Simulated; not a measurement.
# Electrostatic potential of H/K(100)

A slab of H/K(100) between vacuum on both sides (LDA, 6 × 6 k-points in the plane). The curve is the electrostatic potential energy of an electron, averaged over planes parallel to the surface; zero is the Fermi level.

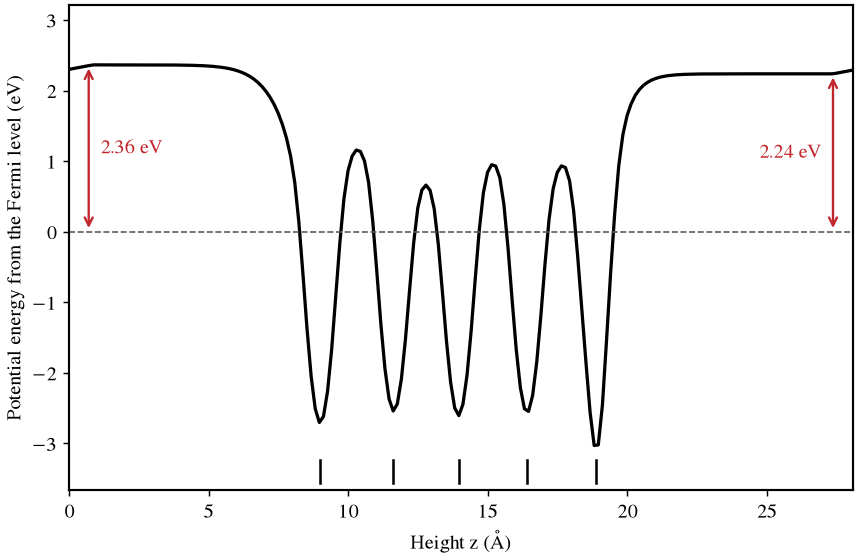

Away from the slab the potential is flat, and its height above the Fermi level is the work function: 2.24 eV on the upper face and 2.36 eV on the lower one. The difference of 0.12 eV is the step that the slab's dipole makes between its two sides. The ticks at the foot mark the five atomic layers, the adsorbate among them, 9.9 Å from the first to the last. There is one H atom to 27.4 Å² of surface. H sits on the upper face alone, in hollows; whether it would rather sit elsewhere isn't told here. The lower face is bare. Near the atoms the curve depends on how their cores are smoothed; only its flat parts count here. With so few layers the work function can still change by about a tenth of an eV as the slab grows.

Values given without a source come from calculations.

The run (relaxation of atoms, LDA, K5H, 6 atoms, k-mesh 6×6×1, cutoff 420 eV) took 28 s on 4 threads of Arm Neoverse V1, shared host.
